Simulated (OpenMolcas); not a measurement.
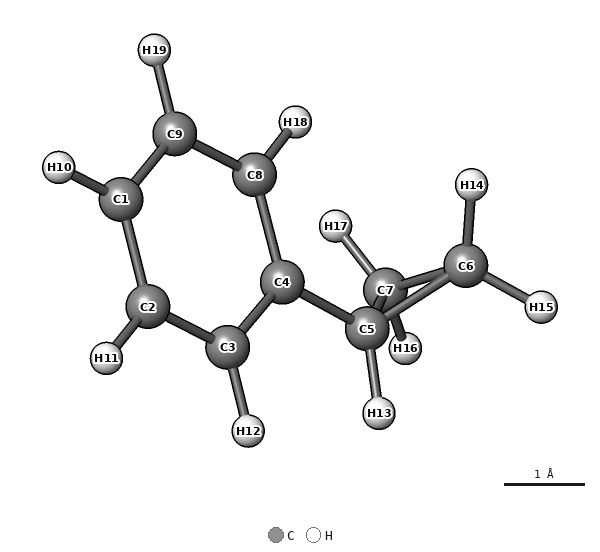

*The input geometry (ball-and-stick view, seen at a tilt; atoms are numbered from 1 in the order of the input).*

Bond lengths as drawn: C–C 1.38 to 1.51 Å and C–H 1.08 Å.

# Single-point calculation, with input and output: C₉H₁₀

System: C₉H₁₀ (cyclopropylbenzene), SMILES c1ccc(C2CC2)cc1.
Method: HF/ANO-S-VDZ, RHF (OpenMolcas 26.06).

The geometry comes from this level: GFN2-xTB.

Input file:
```
* C9H10 Hartree-Fock

&GATEWAY
 Coord
 19
 bohr
 C      4.75976657    -0.88514772     2.14708793
 C      4.10081907    -2.59650259     0.28113456
 C      1.80060664    -2.38642174    -0.93887263
 C      0.11168281    -0.46551513    -0.32276522
 C     -2.33067482    -0.29901136    -1.67000767
 C     -3.50028301     2.22371632    -2.28537808
 C     -4.69092385     0.57156656    -0.33671140
 C      0.79702979     1.24230595     1.55605718
 C      3.09779024     1.03332114     2.77763284
 H      6.55568669    -1.04654923     3.10289250
 H      5.38494467    -4.10093246    -0.22548212
 H      1.30030165    -3.73024378    -2.39456646
 H     -2.58147927    -1.77148596    -3.07184430
 H     -2.51840021     3.90370174    -1.67499655
 H     -4.43102982     2.43037677    -4.08906498
 H     -6.44578022    -0.36401794    -0.79224878
 H     -4.53553167     1.10753069     1.62455975
 H     -0.46889774     2.75531518     2.08013493
 H      3.59435358     2.37799356     4.23243850
 Basis=ANO-S-VDZ
 Group=NoSym
 RICD

&SEWARD

&SCF
 PrOrbitals=0
```

Launch command:
```bash
export MOLCAS_MEM=1860
pymolcas step1.input > step1.log
```

Log:
```
--- Start Module: gateway ---

                                              &GATEWAY

                       available to each process: 1.9 GB of memory, 1 thread

++    Symmetry information:
      ---------------------

                    Character Table for C1

                             E
                    a        1  x, y, xy, Rz, z, xz, Ry, yz, Rx, I
--

++    Basis set information:
      ----------------------

      Basis set label: C.ANO-S...3S2P.

      Electronic valence basis set:
      ------------------
      Associated Effective Charge   6.000000 au
      Associated Actual Charge      6.000000 au
      Nuclear Model: Point charge

      Shell  nPrim  nBasis  Cartesian Spherical Contaminant
         s      10       3        X
         p       6       2        X

      Basis set label: H.ANO-S...2S.

      Electronic valence basis set:
      ------------------
      Associated Effective Charge   1.000000 au
      Associated Actual Charge      1.000000 au
      Nuclear Model: Point charge

      Shell  nPrim  nBasis  Cartesian Spherical Contaminant
         s       7       2        X
--

++    Molecular structure info:
      -------------------------

                    ************************************************
                    **** Cartesian Coordinates / bohr, angstrom ****
                    ************************************************

     Center  Label                x              y              z                     x              y              z
        1      C1               4.759767      -0.885148       2.147088              2.518760      -0.468400       1.136190
        2      C2               4.100819      -2.596503       0.281135              2.170060      -1.374010       0.148770
        3      C3               1.800607      -2.386422      -0.938873              0.952840      -1.262840      -0.496830
        4      C4               0.111683      -0.465515      -0.322765              0.059100      -0.246340      -0.170800
        5      C5              -2.330675      -0.299011      -1.670008             -1.233340      -0.158230      -0.883730
        6      C6              -3.500283       2.223716      -2.285378             -1.852270       1.176740      -1.209370
        7      C7              -4.690924       0.571567      -0.336711             -2.482330       0.302460      -0.178180
        8      C8               0.797030       1.242306       1.556057              0.421770       0.657400       0.823430
        9      C9               3.097790       1.033321       2.777633              1.639280       0.546810       1.469860
       10      H10              6.555687      -1.046549       3.102892              3.469120      -0.553810       1.641980
       11      H11              5.384945      -4.100932      -0.225482              2.849590      -2.170120      -0.119320
       12      H12              1.300302      -3.730244      -2.394566              0.688090      -1.973960      -1.267150
       13      H13             -2.581479      -1.771486      -3.071844             -1.366060      -0.937430      -1.625550
       14      H14             -2.518400       3.903702      -1.674997             -1.332680       2.065750      -0.886370
       15      H15             -4.431030       2.430377      -4.089065             -2.344800       1.286100      -2.163840
       16      H16             -6.445780      -0.364018      -0.792249             -3.410960      -0.192630      -0.419240
       17      H17             -4.535532       1.107531       1.624560             -2.400100       0.586080       0.859680
       18      H18             -0.468898       2.755315       2.080135             -0.248130       1.458050       1.100760
       19      H19              3.594354       2.377994       4.232438              1.902050       1.258380       2.239710

                    *************************************************
                    **** InterNuclear Distances / bohr, angstrom ****
                    *************************************************

     Atom centers         bohr        angstrom
   17 H17       7 C7      2.039115        1.079053
   14 H14       6 C6      2.039365        1.079186
   15 H15       6 C6      2.040168        1.079610
   16 H16       7 C7
   10 H10       1 C1      2.040819        1.079955
   18 H18       8 C8      2.041183        1.080147
   11 H11       2 C2      2.041800        1.080474
   19 H19       9 C9      2.042346        1.080763
   12 H12       3 C3      2.043332        1.081285
   13 H13       5 C5      2.048470        1.084004
    3 C3        2 C2      2.612188        1.382311
    9 C9        8 C8      2.613316        1.382907
    9 C9        1 C1      2.615392        1.384006
    2 C2        1 C1      2.616243        1.384456
    8 C8        4 C4      2.629891        1.391678
    4 C4        3 C3      2.630957        1.392242
    5 C5        4 C4      2.794261        1.478659
    7 C7        6 C6      2.818604        1.491541
    7 C7        5 C5      2.847167        1.506656
    6 C6        5 C5      2.847950        1.507070
   17 H17      16 H16     3.414011        1.806617
   15 H15      14 H14     3.414171        1.806702
   18 H18       9 C9      4.021571        2.128124
   19 H19       8 C8      4.034579        2.135007
   12 H12       2 C2      4.035795        2.135651
   11 H11       3 C3      4.036825        2.136196
   19 H19       1 C1      4.044127        2.140060
   11 H11       1 C1      4.044899        2.140468
   12 H12       4 C4      4.045198        2.140627
   10 H10       9 C9      4.048296        2.142266
   10 H10       2 C2      4.048586        2.142419
   18 H18       4 C4      4.060142        2.148534
   13 H13       4 C4      4.064003        2.150578
   13 H13       7 C7      4.173800        2.208680
   13 H13       6 C6      4.174251        2.208918
   16 H16       6 C6      4.195445        2.220134
   15 H15       7 C7      4.195578        2.220204
   17 H17       6 C6      4.195858        2.220352
   14 H14       7 C7      4.196903        2.220905
   17 H17       5 C5      4.206415        2.225939
   14 H14       5 C5      4.206907        2.226199
   16 H16       5 C5      4.208180        2.226873
   15 H15       5 C5      4.208668        2.227131
   13 H13      12 H12     4.400416        2.328600
   18 H18      17 H17     4.411378        2.334401
   18 H18      14 H14     4.429477        2.343978
    8 C8        3 C3      4.516581        2.390072
    9 C9        2 C2      4.518207        2.390932
    3 C3        1 C1      4.531402        2.397915
    8 C8        1 C1      4.536371        2.400544
    9 C9        4 C4      4.558050        2.412016
    4 C4        2 C2      4.562785        2.414522
   19 H19      18 H18     4.613545        2.441383
   12 H12      11 H11     4.639682        2.455214
   19 H19      10 H10     4.666140        2.469215
   11 H11      10 H10     4.666687        2.469505
    5 C5        3 C3      4.686078        2.479766
   16 H16      13 H13     4.702164        2.488278
   15 H15      13 H13     4.702257        2.488328
    8 C8        5 C5      4.750336        2.513769
   16 H16      15 H15     4.768318        2.523285
   17 H17      14 H14     4.772260        2.525371
    6 C6        4 C4      4.912241        2.599446
   13 H13       3 C3      4.912269        2.599461
    7 C7        4 C4      4.913325        2.600020
   12 H12       5 C5      5.048003        2.671288
   18 H18       5 C5      5.182537        2.742481
    9 C9        3 C3      5.214378        2.759330
    8 C8        2 C2      5.222729        2.763749
   14 H14       4 C4      5.275976        2.791926
   17 H17       4 C4      5.278556        2.793291
    4 C4        1 C1      5.280241        2.794183
   18 H18       7 C7      5.332486        2.821830
   17 H17       8 C8      5.334704        2.823004
   14 H14       8 C8      5.339926        2.825767
   18 H18       6 C6      5.341310        2.826500
--

            Nuclear Potential Energy            406.19627589 au

--- Stop Module: gateway /rc=_RC_ALL_IS_WELL_ ---

--- Start Module: seward ---

                                              &SEWARD

                       available to each process: 1.9 GB of memory, 1 thread

               SEWARD will generate:
                  Multipole Moment integrals up to order  2
                  Kinetic Energy integrals
                  Nuclear Attraction integrals (point charge)
                  One-Electron Hamiltonian integrals
                  Velocity integrals
                  Orbital angular momentum around (  0.3859  -0.1454   0.1125 )
                  Velocity quadrupole around (  0.3859  -0.1454   0.1125 )
                  RI decomposed two-electron repulsion integrals stored Cholesky style
                   - acCD auxiliary basis
                   - CD Threshold:   1.00E-04

                   Integrals are discarded if absolute value <: 1.00E-14
                   Integral cutoff threshold is set to       <: 1.00E-16

            Nuclear Potential Energy            406.19627589 au

      Basis set specifications :
      Symmetry species         a
      Basis functions          101

--- Stop Module: seward /rc=_RC_ALL_IS_WELL_ ---
--- Module seward spent 1 second ---

--- Start Module: scf ---

                                                &SCF

                       available to each process: 1.9 GB of memory, 1 thread

++    Input section:
      --------------

      Header of the integral files:

      Cartesian coordinates in angstrom:
      -----------------------------------------------------
      No.  Label        X            Y            Z
      -----------------------------------------------------
       1   C1         2.51876000  -0.46840000   1.13619000
       2   C2         2.17006000  -1.37401000   0.14877000
       3   C3         0.95284000  -1.26284000  -0.49683000
       4   C4         0.05910000  -0.24634000  -0.17080000
       5   C5        -1.23334000  -0.15823000  -0.88373000
       6   C6        -1.85227000   1.17674000  -1.20937000
       7   C7        -2.48233000   0.30246000  -0.17818000
       8   C8         0.42177000   0.65740000   0.82343000
       9   C9         1.63928000   0.54681000   1.46986000
      10   H10        3.46912000  -0.55381000   1.64198000
      11   H11        2.84959000  -2.17012000  -0.11932000
      12   H12        0.68809000  -1.97396000  -1.26715000
      13   H13       -1.36606000  -0.93743000  -1.62555000
      14   H14       -1.33268000   2.06575000  -0.88637000
      15   H15       -2.34480000   1.28610000  -2.16384000
      16   H16       -3.41096000  -0.19263000  -0.41924000
      17   H17       -2.40010000   0.58608000   0.85968000
      18   H18       -0.24813000   1.45805000   1.10076000
      19   H19        1.90205000   1.25838000   2.23971000
      -----------------------------------------------------
      Nuclear repulsion energy =  406.19627589
--

++    Orbital specifications:
      -----------------------

      Symmetry species               1
                                     a
      Frozen orbitals                0
      Occupied orbitals             32
      Secondary orbitals            69
      Deleted orbitals               0
      Total number of orbitals     101
      Number of basis functions    101
--

      Molecular charge                           0.000

++    Optimization specifications:
      ----------------------------

      SCF Algorithm: LK-RI/DF
      LK screening threshold:                     4.50E-02
      Local-Exchange (LK) algorithm.
       - the density matrix is decomposed
      The actual AO density is used
      Number of density matrices in core                 5
      Maximum number of NDDO SCF iterations            400
      Maximum number of HF SCF iterations              400
      Threshold for SCF energy change             1.00E-09
      Threshold for density matrix                1.00E-04
      Threshold for Fock matrix                   1.50E-04
      Threshold for linear dependence             1.00E-09
      Threshold at which DIIS is turned on        1.50E-01
      Maximum depth in the DIIS procedure                5
      Maximum depth in the BFGS Hessian update          30
      Threshold at which QNR/C2DIIS is turned on  7.50E-02
      Threshold for Norm(delta) (QNR/C2DIIS)      1.00E-03
      All orbitals punched on: SCFORB
--

      Input vectors read from INPORB
      Orbital file label: *Guess orbitals

++ Convergence information
                                   SCF        iterations: Energy and convergence statistics

Iter     Tot. SCF        One-elec.       Two-elec.     Energy      Max Dij or  Max Fij      DNorm      TNorm      AccCon     Time
         Energy          Energy          Energy        Change      Delta Norm                                                in Sec.
   1  -345.506147654 -1253.904265390   502.201841842   0.00E+00    2.87E-01*   1.51E-01*    1.07E+01   1.90E+02   None         0.
   2  -346.378503551 -1277.148630663   524.573851218  -8.72E-01*   1.29E-01*   4.46E-02*    1.04E+01   1.94E+02   EDIIS        0.
   3  -346.471526150 -1268.814512413   516.146710369  -9.30E-02*   2.34E-02*   1.33E-02*    1.08E+01   1.93E+02   c2DIIS       0.
   4  -346.489565431 -1271.474421785   518.788580461  -1.80E-02*   2.02E-02*   3.33E-03*    1.07E+01   1.93E+02   QNRc2DIIS    0.
   5  -346.490031889 -1271.279669170   518.593361387  -4.66E-04*   8.12E-03*   2.37E-03*    1.07E+01   1.93E+02   QNRc2DIIS    0.
   6  -346.490201708 -1271.347979384   518.661501782  -1.70E-04*   1.73E-03*   3.00E-04*    1.07E+01   1.93E+02   QNRc2DIIS    0.
   7  -346.490205409 -1271.358546415   518.672065113  -3.70E-06*   4.57E-04    5.59E-05     1.07E+01   1.93E+02   QNRc2DIIS    0.
   8  -346.490205792 -1271.355642786   518.669161100  -3.83E-07*   1.78E-04    3.55E-05     1.07E+01   1.93E+02   QNRc2DIIS    0.
   9  -346.490205839 -1271.355101851   518.668620118  -4.74E-08*   9.58E-05    1.54E-05     1.07E+01   1.93E+02   QNRc2DIIS    0.
  10  -346.490205847 -1271.355425705   518.668943965  -7.50E-09*   5.46E-05    7.55E-06     1.07E+01   1.93E+02   QNRc2DIIS    0.
  11  -346.490205849 -1271.355384122   518.668902379  -1.77E-09*   1.06E-05    1.92E-06     1.07E+01   1.93E+02   QNRc2DIIS    0.
  12  -346.490205849 -1271.355363366   518.668881624  -2.07E-10    2.98E-06    5.04E-07     1.07E+01   1.93E+02   QNRc2DIIS    0.

       Convergence after  12 Iterations
--

 *****************************************************************************************************************************
 *                                             SCF/KS-DFT Program, Final results                                             *
 *                                                       Final Results                                                       *
 *****************************************************************************************************************************

::    Total SCF energy                               -346.4902058488
      One-electron energy                           -1271.3553633663
      Two-electron energy                             518.6688816238
      Nuclear repulsion energy                        406.1962758937
      Kinetic energy (interpolated)                   347.3135363465
      Virial theorem                                    0.9976294316
      Total spin, S(S+1)                                0.0000000000
      Total spin, S                                     0.0000000000
      Max non-diagonal density matrix element           0.0000021686
      Max non-diagonal Fock matrix element              0.0000000743

      No orbitals printed

++    Molecular charges:
      ------------------

      Mulliken charges per centre
      ---------------------------

                C1      C2      C3      C4      C5      C6      C7      C8      C9      H10     H11     H12
      Total    6.2399  6.2090  6.2799  5.9787  6.2596  6.3954  6.3951  6.3161  6.1963  0.7522  0.7532  0.7499

      N-E     -0.2399 -0.2090 -0.2799  0.0213 -0.2596 -0.3954 -0.3951 -0.3161 -0.1963  0.2478  0.2468  0.2501

                H13     H14     H15     H16     H17     H18     H19
      Total    0.7743  0.8120  0.7816  0.7813  0.8121  0.7667  0.7465

      N-E      0.2257  0.1880  0.2184  0.2187  0.1879  0.2333  0.2535

      Total electronic charge=   64.000000

      Total            charge=   -0.000000
--

++    Static properties:
      ------------------

      LoProp Charges per center

                   C1       C2       C3       C4       C5       C6       C7       C8       C9       H10
      Nuclear      6.0000   6.0000   6.0000   6.0000   6.0000   6.0000   6.0000   6.0000   6.0000   1.0000
      Electronic  -6.1492  -6.1232  -6.1497  -5.9762  -6.1037  -6.2475  -6.2474  -6.1605  -6.1209  -0.8672

      Total       -0.1492  -0.1232  -0.1497   0.0238  -0.1037  -0.2475  -0.2474  -0.1605  -0.1209   0.1328

                   H11      H12      H13      H14      H15      H16      H17      H18      H19
      Nuclear      1.0000   1.0000   1.0000   1.0000   1.0000   1.0000   1.0000   1.0000   1.0000
      Electronic  -0.8668  -0.8734  -0.8803  -0.8742  -0.8700  -0.8699  -0.8743  -0.8778  -0.8675

      Total        0.1332   0.1266   0.1197   0.1258   0.1300   0.1301   0.1257   0.1222   0.1325
--

++    Natural Bond Order analysis
      ---------------------------
      Based on LoProp computed density
      -------------------------------------------------------------------------------------
      Atom A       Atom B       Bond Order
      -------------------------------------------------------------------------------------
      NBO located      1.001 non-bonded electrons on atom C1
      NBO located      1.001 non-bonded electrons on atom C2
      NBO located      1.001 non-bonded electrons on atom C3
      NBO located      1.001 non-bonded electrons on atom C4
      NBO located      1.000 non-bonded electrons on atom C5
      NBO located      0.999 non-bonded electrons on atom C6
      NBO located      0.999 non-bonded electrons on atom C7
      NBO located      1.002 non-bonded electrons on atom C8
      NBO located      1.001 non-bonded electrons on atom C9
      The remaining   29.400 electrons are to be considered as diffuse
--

++    Molecular properties:
      ---------------------

      Charge (e):
                      =   -0.0000
      Dipole Moment (debye):
      Origin of the operator (angstrom)=    0.2042   -0.0769    0.0595
                   X= -5.2944E-01               Y=  7.1897E-02               Z= -2.6418E-01           Total=  5.9604E-01
      Quadrupole Moment (debye*angstrom):
      Origin of the operator (angstrom)=    0.2042   -0.0769    0.0595
                  XX= -5.4281E+01              XY= -1.4762E+00              XZ=  3.2400E+00              YY= -5.5707E+01
                  YZ=  4.2177E+00              ZZ= -5.6102E+01
      In traceless form (debye*angstrom)
                  XX=  1.6230E+00              XY= -2.2143E+00              XZ=  4.8600E+00              YY= -5.1534E-01
                  YZ=  6.3266E+00              ZZ= -1.1077E+00
--

--- Stop Module: scf /rc=_RC_ALL_IS_WELL_ ---
--- Module scf spent 4 seconds ---

.##################.
.# Happy landing! #.
.##################.

    Timing: Wall=6.31 User=5.87 System=0.37
```

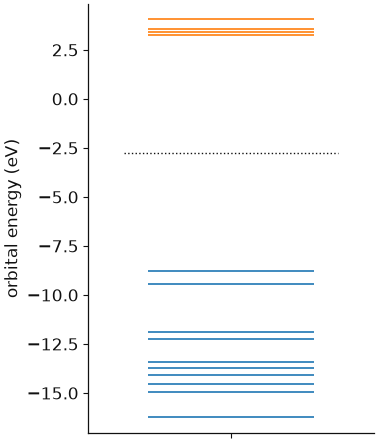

*Orbital energies near the frontier; the dotted line parts filled from empty levels, and levels within 0.02 eV of each other stand side by side.*

Highest filled −8.79 eV, lowest empty 3.24 eV, 12.03 eV apart.

Results in brief:

| quantity | value |
| --- | --- |
| outcome | converged |
| total energy | −346.490206 hartree |
| basis functions | 101 |
| HOMO | −8.79 eV |
| LUMO | 3.24 eV |
| dipole moment | 0.60 debye |
| hardware | 1 thread of Intel Xeon @ 2.50GHz (Skylake/Cascade Lake), 16 GiB of memory available, shared host |
| wall time | 6.6 s |
| peak memory | 0.082 GiB |
